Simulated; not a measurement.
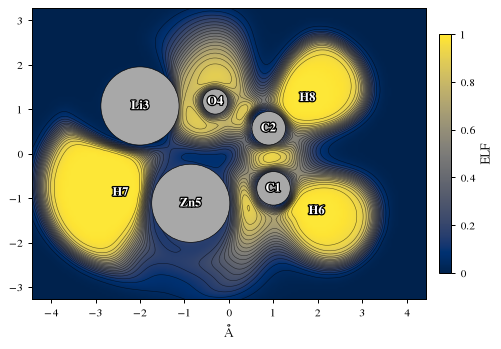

*C₂H₃LiOZn. ELF on the molecular plane. Grey discs cover the atomic cores.*

Geometry: B3LYP/6-31G*.

The calculation used an electronic-structure code, isolated molecule in a Gaussian basis; Kohn-Sham density functional theory, functional PBE0.

```csv
atom,x (Å),y (Å),z (Å)
C,-1.1460,-1.3027,0.7026
C,-1.8564,-0.1784,0.9687
Li,-0.5289,1.9152,-0.6107
O,-1.5281,0.9983,0.4076
Zn,0.0823,-0.4734,-0.4732
H,-1.3902,-2.2623,1.1417
H,0.8312,0.6504,-1.3492
H,-2.7244,-0.1460,1.6402
```

### What do the fields say about this system?

The section cuts through C, Li, O, Zn and H sites. C–O (1.34 Å): the ELF peaks at about 0.85 between the atoms, as expected for a polar covalent bond. C–C (1.36 Å): the ELF peaks at about 0.95 between the atoms, as expected for localised, covalent bonding. Li–O (1.70 Å): the ELF peaks at about 0.85 in the valence shell of O, 0.6 Å from its nucleus, and falls to about 0.20 next to Li (a closed-shell, largely ionic contact). C–Zn (1.89 Å): the ELF peaks at about 0.85 in the valence shell of C, 0.7 Å from its nucleus, and is about 0.35 at the midpoint. Li–Zn (2.47 Å): the ELF is about 0.20 at the midpoint.

Timing: the run behind this (8 atoms in its input) took 5.1 s of wall time on one thread of AMD EPYC 9R45 (Zen 5). The command was `dft run input.yaml --threads 1 --pin off --max-ram 2610MiB --events-out events.jsonl --progress --plain --runs-dir runs`. The host was shared with other jobs. The program was a development build.
